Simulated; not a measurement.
# Single-point calculation, with input and output: Ga2PN

Ga2PN (4 atoms in the cell), set up with DFT, HSE06, plane waves, PAW.

The structure was built on a prototype by a generator; it need not be a known phase. The geometry comes from this level: r2SCAN.

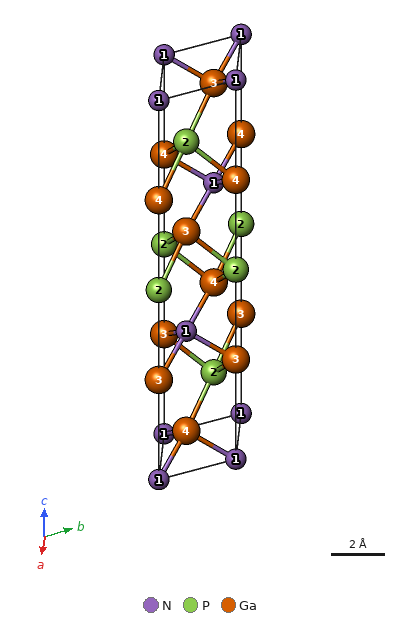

**Figure 1.** The structure (ball-and-stick view of the cell 3 times as large as that of the calculation, set on its symmetry axes, seen at an oblique angle; atoms are numbered from 1 in the order of the input).

## Input
```yaml
crystal:
  lattice:
    - [1.6262522751, 0.9389171887, 5.6465979936]
    - [-1.6262522751, 0.9389171887, 5.6465979936]
    - [0.0, -1.8778343777, 5.6465979936]
  atoms:
    - { symbol: "N", position: [1.0, 0.0, 0.0] }
    - { symbol: P, position: [0.5, 0.5, 0.5] }
    - { symbol: Ga, position: [0.2629671295, 0.2629671295, 0.2629671295] }
    - { symbol: Ga, position: [0.7370328705, 0.7370328705, 0.7370328705] }
kpoints:
  mp_grid: { grid: [4, 4, 4] }
hamiltonian:
  xc: hse06
scf:
  occupations: { method: fermi_dirac, width: 0.02 }
  n_extra_bands: 5
  exx: { q_mesh: [5, 5, 5] }
output:
  forces: true
  stress: true
  eigenvalues: true
```

Hardware: 4 CPU threads, shared host.

Command:
```bash
dft run input.yaml --threads 4 --pin off --max-ram 3686MiB --backend cpu --events-out ev --progress --plain --runs-dir out
```

## What the program printed
```
Error: invalid value for `scf.exx.q_mesh`: must divide elementwise kpoints.mp_grid.grid
```

## Outcome

- outcome: refused by the program
- space group (tolerance 0.01 Å): R-3m (166)

## What went wrong

Some settings of this run were drawn to be unusual or wrong. The program refused the input: “invalid value for `scf.exx.q_mesh`: must divide elementwise kpoints.mp_grid.grid”

The run behind this (4 atoms in its input) lasted 1.2 s of wall time on 4 threads (processor not recorded). The program was a development build.
